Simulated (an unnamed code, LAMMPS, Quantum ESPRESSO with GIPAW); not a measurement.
# NMR parameters of a model of borosilicate glass, Si3B4Na6O15, part 2 of 3

LAMMPS, the unnamed code and Quantum ESPRESSO with GIPAW; PBE.

So far: Making the glass; DFT relaxation.

## 2. DFT relaxation (continued)

Level of this step: DFT, PBE, plane-wave PAW, default files, scalar-relativistic, relaxation (unnamed code).

Step by step:

```
step  energy less that of the first step (eV)  largest force component (eV/Å)  pressure (GPa)  volume (Å³)
   1                                   0.0000                          2.9532           -1.93       351.00
   2                                  -1.2416                          1.9698           -0.16       340.78
   3                                  -1.6940                          0.9697            0.73       337.84
   4                                  -1.8319                          1.0641            0.35       342.78
   5                                  -1.9429                          0.4444           -0.20       344.06
   6                                  -1.9987                          0.3004           -0.37       345.22
   7                                  -2.0550                          0.4174           -0.61       346.76
   8                                  -2.1079                          0.4679           -0.15       347.09
   9                                  -2.1706                          0.2352           -0.44       350.84
  10                                  -2.2055                          0.2949            0.53       347.68
  11                                  -2.1153                          1.3020           -0.67       349.32
  12                                  -2.2206                          0.1920           -0.30       348.39
  13                                  -2.1970                          0.4670            0.02       349.30
  14                                  -2.2300                          0.0735            0.05       348.34
  15                                  -2.2318                          0.0902           -0.01       348.75
  16                                  -2.2321                          0.0817           -0.08       349.23
  17                                  -2.2316                          0.1088           -0.07       349.91
  18                                  -2.2321                          0.0602           -0.01       350.01
  19                                  -2.2286                          0.1022           -0.13       350.82
  20                                  -2.2319                          0.0300            0.01       350.28
 21*                                  -2.2319                          0.0300            0.00       350.28
```

Relaxation steps marked * repeat the geometry before them on a plane-wave basis chosen anew for their cell, so energy and pressure can jump there. Relaxation steps 11, 13, 19 were tried and not accepted.

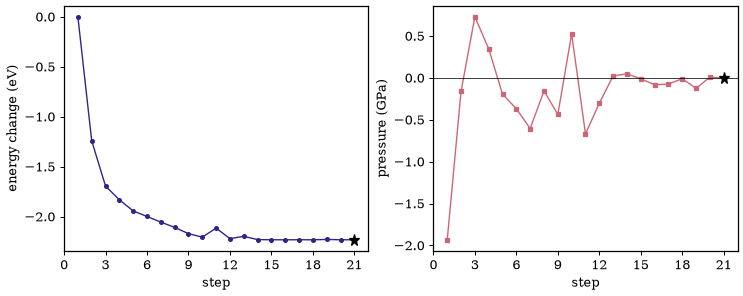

Energy and pressure along the relaxation. Stars mark steps on a basis chosen anew.

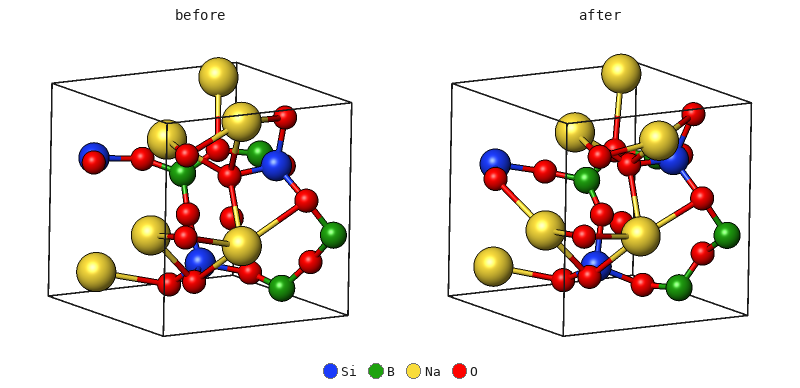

The structure before and after the relaxation, drawn at the same scale. Bonds to atoms that aren't drawn are left out.

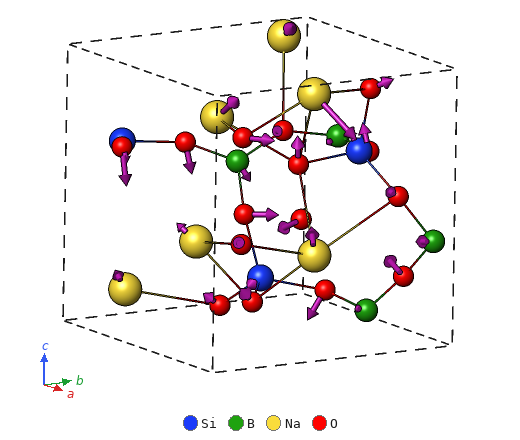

Displacements in the relaxation, exaggerated, measured against the changing cell; the longest in the cell stands for 0.88 Å. Bonds to atoms that aren't drawn are left out.

```
     cell as run  before  after  change
           a (Å)   7.054  7.049  -0.1 %
           b (Å)   7.054  7.049  -0.1 %
           c (Å)   7.054  7.049  -0.1 %
volume (Å³/atom)   12.54  12.51  -0.2 %
```

The atoms that moved most (Å, as changes of fractional coordinates times the final cell):

```
atom      dx      dy      dz  length
Na10   0.650   0.272  -0.527   0.879
 O14  -0.621   0.094   0.157   0.648
Na11   0.521  -0.026   0.345   0.625
 O27  -0.509  -0.055  -0.251   0.570
 O16   0.106   0.014  -0.525   0.536
Na13   0.454  -0.173   0.224   0.534
 O26   0.423   0.230   0.014   0.481
 O23   0.367   0.307   0.030   0.479
```

Final coordinates:

```
Si B Na O
1.0
     7.04918    0.00000    0.00000
     0.00000    7.04918    0.00000
     0.00000    0.00000    7.04918
Si B Na O
3 4 6 15
Direct
  0.07231 0.19685 0.61456
  0.72445 0.75414 0.70564
  0.43556 0.52618 0.17073
  0.35387 0.89898 0.63782
  0.68479 0.82232 0.08823
  0.26665 0.57330 0.53884
  0.92015 0.93015 0.36855
  0.08587 0.18789 0.13597
  0.83968 0.51147 0.38979
  0.99580 0.50375 0.86952
  0.66321 0.25531 0.87060
  0.58097 0.15699 0.40319
  0.18250 0.80372 0.00124
  0.73109 0.91805 0.24850
  0.87754 0.81810 0.54540
  0.27535 0.07264 0.59563
  0.25477 0.72980 0.66212
  0.80372 0.80903 0.92828
  0.23764 0.47269 0.07338
  0.54417 0.90973 0.67707
  0.69947 0.53006 0.69817
  0.14099 0.42485 0.57037
  0.40015 0.57469 0.40215
  0.61205 0.38044 0.16873
  0.50551 0.73719 0.07626
  0.98970 0.18719 0.82393
  0.07816 0.88571 0.27112
  0.92492 0.15092 0.43939
```

## 3. Field gradients

Quadrupolar couplings follow from the ground-state density, with its shape near the nuclei restored by PAW, so they come from a single point.

This step: DFT, PBE, plane waves, default PAW files, scalar-relativistic, field gradients, on the relaxed atoms.

Input file input.yaml:

```yaml
crystal:
  lattice:
    - [7.04918388, 0.0, 0.0]
    - [0.0, 7.04918388, 0.0]
    - [0.0, 0.0, 7.04918388]
  atoms:
    - { symbol: Si, position: [0.07230755, 0.19685034, 0.61456034] }
    - { symbol: Si, position: [0.7244496, 0.75414271, 0.70564274] }
[... 20 atom lines left out ...]
    - { symbol: O, position: [0.40015451, 0.57468754, 0.40215394] }
    - { symbol: O, position: [0.61204634, 0.38043593, 0.16873336] }
    - { symbol: O, position: [0.50550912, 0.73719183, 0.07626058] }
    - { symbol: O, position: [0.98969846, 0.18719036, 0.82393411] }
    - { symbol: O, position: [0.07816398, 0.88570745, 0.27111776] }
    - { symbol: O, position: [0.92492455, 0.15091893, 0.43939047] }
  symmetry: { detect: false }
kpoints:
  mp_grid: { grid: [2, 2, 2] }
scf:
  occupations: { method: fixed }
hamiltonian:
  xc: pbe
  pseudopotentials: { kind: paw, frozen_core: stored }
output:
  forces: true
  stress: true
  efg: { quadrupole_moments_barn: { B: 0.04059, Na: 0.104, O: -0.02558 } }
```

On the command line:

```
$ dft run input.yaml --threads 2 --pin off --max-ram 5120MiB --backend cpu --events-out ev --progress --plain --runs-dir out
```

Numbers of over 12 decimals in the logs are rounded to 6 here.

Output:

```text
[... set-up, SCF cycles and energies left out ...]
--- PAW observables at the nuclei: V_zz in 10²¹ V/m², potentials from the cell's mean, atoms counted from 1 ---
  atom   1  Si V_zz =    -4.988811   η = 0.6388   by run symmetry: not_imposed
            electrostatic potential = -1354.197542 V   contact ρ = none
  atom   2  Si V_zz =    -3.862013   η = 0.8103   by run symmetry: not_imposed
            electrostatic potential = -1354.531012 V   contact ρ = none
  atom   3  Si V_zz =    -5.178731   η = 0.4092   by run symmetry: not_imposed
            electrostatic potential = -1355.137657 V   contact ρ = none
  atom   4  B  V_zz =    +2.624148   η = 0.0538   by run symmetry: not_imposed   C_q = +2.5755 MHz
            electrostatic potential = -318.452634 V   contact ρ = none
  atom   5  B  V_zz =    +2.610295   η = 0.2633   by run symmetry: not_imposed   C_q = +2.5619 MHz
            electrostatic potential = -319.270509 V   contact ρ = none
  atom   6  B  V_zz =    +2.301044   η = 0.2234   by run symmetry: not_imposed   C_q = +2.2584 MHz
            electrostatic potential = -318.611853 V   contact ρ = none
  atom   7  B  V_zz =    -1.801515   η = 0.1635   by run symmetry: not_imposed   C_q = -1.7681 MHz
            electrostatic potential = -319.553985 V   contact ρ = none
  atom   8  Na V_zz =    +2.376293   η = 0.9992   by run symmetry: not_imposed   C_q = +5.9757 MHz
            electrostatic potential = -976.894916 V   contact ρ = none
  atom   9  Na V_zz =    -1.256751   η = 0.1577   by run symmetry: not_imposed   C_q = -3.1604 MHz
            electrostatic potential = -976.473448 V   contact ρ = none
  atom  10  Na V_zz =    +1.794903   η = 0.9682   by run symmetry: not_imposed   C_q = +4.5137 MHz
            electrostatic potential = -976.651956 V   contact ρ = none
  atom  11  Na V_zz =    +1.274150   η = 0.6721   by run symmetry: not_imposed   C_q = +3.2041 MHz
            electrostatic potential = -976.512036 V   contact ρ = none
  atom  12  Na V_zz =    +1.278716   η = 0.6784   by run symmetry: not_imposed   C_q = +3.2156 MHz
            electrostatic potential = -976.443432 V   contact ρ = none
  atom  13  Na V_zz =    -2.295604   η = 0.7111   by run symmetry: not_imposed   C_q = -5.7728 MHz
            electrostatic potential = -976.687422 V   contact ρ = none
  atom  14  O  V_zz =    +9.446832   η = 0.9722   by run symmetry: not_imposed   C_q = -5.8431 MHz
            electrostatic potential = -618.752165 V   contact ρ = none
  atom  15  O  V_zz =   +10.975666   η = 0.0455   by run symmetry: not_imposed   C_q = -6.7887 MHz
            electrostatic potential = -619.089056 V   contact ρ = none
  atom  16  O  V_zz =    +9.812471   η = 0.5246   by run symmetry: not_imposed   C_q = -6.0692 MHz
            electrostatic potential = -617.611795 V   contact ρ = none
  atom  17  O  V_zz =   +10.504399   η = 0.7064   by run symmetry: not_imposed   C_q = -6.4972 MHz
            electrostatic potential = -617.547288 V   contact ρ = none
  atom  18  O  V_zz =    +8.978600   η = 0.7110   by run symmetry: not_imposed   C_q = -5.5535 MHz
            electrostatic potential = -618.047635 V   contact ρ = none
  atom  19  O  V_zz =    +4.953536   η = 0.3474   by run symmetry: not_imposed   C_q = -3.0639 MHz
            electrostatic potential = -619.982781 V   contact ρ = none
  atom  20  O  V_zz =    +8.335580   η = 0.3535   by run symmetry: not_imposed   C_q = -5.1557 MHz
            electrostatic potential = -617.624883 V   contact ρ = none
  atom  21  O  V_zz =    +5.411083   η = 0.4031   by run symmetry: not_imposed   C_q = -3.3469 MHz
            electrostatic potential = -619.985108 V   contact ρ = none
  atom  22  O  V_zz =   +11.144933   η = 0.5188   by run symmetry: not_imposed   C_q = -6.8934 MHz
            electrostatic potential = -617.750510 V   contact ρ = none
  atom  23  O  V_zz =    +9.798229   η = 0.5021   by run symmetry: not_imposed   C_q = -6.0604 MHz
            electrostatic potential = -618.425688 V   contact ρ = none
  atom  24  O  V_zz =    +4.425429   η = 0.4027   by run symmetry: not_imposed   C_q = -2.7372 MHz
            electrostatic potential = -619.824306 V   contact ρ = none
  atom  25  O  V_zz =    -9.681418   η = 0.9847   by run symmetry: not_imposed   C_q = +5.9882 MHz
            electrostatic potential = -618.443015 V   contact ρ = none
  atom  26  O  V_zz =    +5.336771   η = 0.3724   by run symmetry: not_imposed   C_q = -3.3009 MHz
            electrostatic potential = -619.791370 V   contact ρ = none
  atom  27  O  V_zz =    +5.701453   η = 0.4806   by run symmetry: not_imposed   C_q = -3.5265 MHz
            electrostatic potential = -621.056951 V   contact ρ = none
  atom  28  O  V_zz =    +7.574149   η = 0.8273   by run symmetry: not_imposed   C_q = -4.6848 MHz
            electrostatic potential = -618.747757 V   contact ρ = none
```

The job ended after 12 s (2 threads of Intel Xeon at 2.30GHz, shared host; peak memory 0.83 GiB; 17 s of CPU time).

The largest coupling is 6.9 MHz, on O22 (bridging B-O-Si).

## 4. Ground state in pw.x

The magnetic response is built on the occupied wave functions of its own program, converged tightly since errors pass straight into the currents. One k-point at (¼, ¼, ¼) stands for the zone, which converges faster than Γ at the same cost.

A patched development version of Quantum ESPRESSO. The PAW files were made with ld1.x from the pslibrary 1.0.0 recipes, with GIPAW reconstruction switched on.

Input file scf.in:

```
&control
  calculation = 'scf'
  prefix = 'x'
  outdir = './tmp/'
  pseudo_dir = './'
/
&system
  ibrav = 0
  nat = 28
  ntyp = 4
  ecutwfc = 70
  ecutrho = 420
  nbnd = 84
  nosym = .true.
/
&electrons
  conv_thr = 1.0d-09
  mixing_beta = 0.7
  electron_maxstep = 100
/
ATOMIC_SPECIES
  Si 28.085 Si.pbe-n-kjpaw_psl.1.0.0-gipaw.UPF
  B 10.810 B.pbe-n-kjpaw_psl.1.0.0-gipaw.UPF
  Na 22.990 Na.pbe-spn-kjpaw_psl.1.0.0-gipaw.UPF
  O 15.999 O.pbe-n-kjpaw_psl.1.0.0-gipaw.UPF
CELL_PARAMETERS angstrom
  7.04918388 -0.00000000 -0.00000000
  -0.00000000 7.04918388 0.00000000
  -0.00000000 0.00000000 7.04918388
ATOMIC_POSITIONS crystal
  Si 0.07230755 0.19685034 0.61456034
  Si 0.72444960 0.75414271 0.70564274
  Si 0.43556083 0.52618280 0.17073144
  B 0.35386647 0.89897643 0.63782115
  B 0.68479192 0.82232260 0.08823348
  B 0.26664881 0.57330206 0.53884241
  B 0.92015219 0.93014932 0.36855051
  Na 0.08586973 0.18789128 0.13597078
  Na 0.83967795 0.51146685 0.38978763
  Na 0.99580070 0.50374587 0.86951739
  Na 0.66321368 0.25531219 0.87059957
  Na 0.58096621 0.15699077 0.40318983
  Na 0.18249693 0.80372219 1.00124149
  O 0.73109370 0.91805317 0.24849966
  O 0.87753564 0.81810286 0.54539566
  O 0.27534694 0.07263972 0.59563236
  O 0.25476811 0.72980109 0.66211793
  O 0.80372422 0.80903017 0.92828146
  O 0.23763963 0.47269297 0.07338301
  O 0.54416911 0.90973224 0.67707487
  O 0.69947050 0.53006011 0.69817027
  O 0.14098762 0.42484822 0.57036978
  O 0.40015451 0.57468754 0.40215394
  O 0.61204634 0.38043593 0.16873336
  O 0.50550912 0.73719183 0.07626058
  O 0.98969846 0.18719036 0.82393411
  O 0.07816398 0.88570745 0.27111776
  O 0.92492455 0.15091893 0.43939047
K_POINTS crystal
  1
  0.25 0.25 0.25 1
```

On the command line:

```
$ mpirun -np 4 pw.x -in scf.in > scf.out
```

Output:

```text
WARNING: with nosym the typed k points are used as they stand, and they do not fill a uniform mesh. If they are an irreducible set, use K_POINTS automatic, or type the whole mesh

     bravais-lattice index     =            0
     lattice parameter (alat)  =      13.3210  a.u.
     unit-cell volume          =    2363.8130 (a.u.)^3
     number of atoms/cell      =           28
     number of atomic types    =            4
     number of electrons       =       168.00
     number of Kohn-Sham states=           84
     kinetic-energy cutoff     =      70.0000  Ry
     charge density cutoff     =     420.0000  Ry
     scf convergence threshold =      1.0E-09
     mixing beta               =       0.7000
     number of iterations used =            8  plain     mixing
     Exchange-correlation= SLA-PW-PBX-PBC
                           (   1   4   3   4   0   0   0)
[...]
Si                4.00    28.08500     Si( 1.00)
     B                 3.00    10.81000     B ( 1.00)
     Na                9.00    22.99000     Na( 1.00)
     O                 6.00    15.99900     O ( 1.00)

     No symmetry found
[...]
number of k points=     1
[...]
Dense  grid:   343539 G-vectors     FFT dimensions: (  90,  90,  90)

     Smooth grid:   187007 G-vectors     FFT dimensions: (  72,  72,  72)

     Check: negative core charge=   -0.000001

     Initial potential from superposition of free atoms

     starting charge     167.9594, renormalised to     168.0000
     Starting wfcs are  118 randomized atomic wfcs

     Self-consistent Calculation

     iteration #  1     ecut=    70.00 Ry     beta= 0.70
     Davidson diagonalization with overlap
     ethr =  1.00E-02,  avg # of iterations =  2.0

     negative rho (up, down):  2.183E-05 0.000E+00

     total energy              =   -1464.73433611 Ry
     estimated scf accuracy    <       7.08856145 Ry

     iteration #  2     ecut=    70.00 Ry     beta= 0.70
     Davidson diagonalization with overlap
     ethr =  4.22E-03,  avg # of iterations =  6.0

     negative rho (up, down):  1.192E-04 0.000E+00

     total energy              =   -1467.99151848 Ry
     estimated scf accuracy    <       5.48627771 Ry

     iteration #  3     ecut=    70.00 Ry     beta= 0.70
     Davidson diagonalization with overlap
     ethr =  3.27E-03,  avg # of iterations =  2.0

     negative rho (up, down):  1.245E-04 0.000E+00

     total energy              =   -1467.58369495 Ry
     estimated scf accuracy    <       1.32842616 Ry

     iteration #  4     ecut=    70.00 Ry     beta= 0.70
     Davidson diagonalization with overlap
     ethr =  7.91E-04,  avg # of iterations =  6.0

     negative rho (up, down):  1.302E-04 0.000E+00

     total energy              =   -1469.19993232 Ry
     estimated scf accuracy    <       1.59630093 Ry

     iteration #  5     ecut=    70.00 Ry     beta= 0.70
     Davidson diagonalization with overlap
     ethr =  7.91E-04,  avg # of iterations =  1.0

     negative rho (up, down):  1.055E-04 0.000E+00

     total energy              =   -1468.29467988 Ry
     estimated scf accuracy    <       1.16853603 Ry

     iteration #  6     ecut=    70.00 Ry     beta= 0.70
     Davidson diagonalization with overlap
     ethr =  6.96E-04,  avg # of iterations =  8.0

     negative rho (up, down):  1.278E-04 0.000E+00

     total energy              =   -1469.03582891 Ry
     estimated scf accuracy    <       2.29005286 Ry

[...]
total energy              =   -1468.94706366 Ry
[...]
iteration # 29     ecut=    70.00 Ry     beta= 0.70
     Davidson diagonalization with overlap
     ethr =  3.32E-12,  avg # of iterations = 13.0

     negative rho (up, down):  1.648E-04 0.000E+00

     total energy              =   -1468.94706366 Ry
     estimated scf accuracy    <       0.00000002 Ry

     iteration # 30     ecut=    70.00 Ry     beta= 0.70
     Davidson diagonalization with overlap
     ethr =  3.32E-12,  avg # of iterations =  9.0

     negative rho (up, down):  1.648E-04 0.000E+00

     total energy              =   -1468.94706366 Ry
     estimated scf accuracy    <          3.3E-09 Ry

     iteration # 31     ecut=    70.00 Ry     beta= 0.70
     Davidson diagonalization with overlap
     ethr =  1.96E-12,  avg # of iterations =  5.0

     negative rho (up, down):  1.648E-04 0.000E+00

     End of self-consistent calculation
     [one-electron energies left out]

!    total energy              =   -1468.94706366 Ry
     total all-electron energy =     -6148.355932 Ry
     estimated scf accuracy    <          2.4E-10 Ry

     The total energy is the sum of the following terms:
     one-electron contribution =    -700.12212491 Ry
     hartree contribution      =     438.13422527 Ry
     xc contribution           =    -232.86397023 Ry
     ewald contribution        =    -611.93324243 Ry
     one-center paw contrib.   =    -362.16195137 Ry

     convergence has been achieved in  31 iterations
[...]
JOB DONE.
```

[end of part 2 of 3]

[Banner, clock, file and message-heading lines were taken out of the pw.x and gipaw.x logs.]

[Logs are printed without paths, hosts, clocks, repeated set-up lines and the standing remarks that a program may print on its own settings, such as how far it seeks lower states.]

[Hosts, paths, dates, database ids (printed as entryN), source tags and the programs' standing remarks are cut or masked in the printed files.]

[Where a shifted k mesh is named, it is that of the shielding runs; field gradients and relaxations by the unnamed code can have run on the unshifted mesh.]

[This study's Quantum ESPRESSO runs used a patched development version (8.0dev).]
